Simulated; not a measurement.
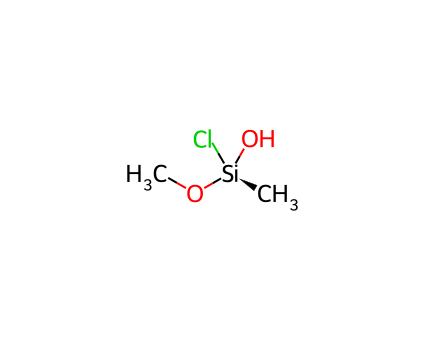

Computed geometry: PBE0-D4/def2-TZVP optimisation. No frequency run is at hand to confirm it as a minimum. Program: an electronic-structure code.

At this fixed geometry, give dipole (D), HOMO energy (eV) at these levels: B3LYP-D4/def2-TZVPP; PBE-D4/def2-TZVPP; r2SCAN-D4/def2-TZVPP; ωB97M-V/def2-TZVPP.

```csv
level,dipole (D),HOMO energy (eV)
B3LYP-D4/def2-TZVPP,0.72,−8.25
PBE-D4/def2-TZVPP,0.69,−6.92
r2SCAN-D4/def2-TZVPP,0.72,−7.27
ωB97M-V/def2-TZVPP,0.73,−10.89
```

Timing: 4 timed runs behind this (inputs of 13 atoms) took 2 to 4.6 s of wall time each, on one NVIDIA H100 GPU, with 2 threads of AMD EPYC 7R13. The hosts and some GPUs were shared with other jobs. The program was a development build.
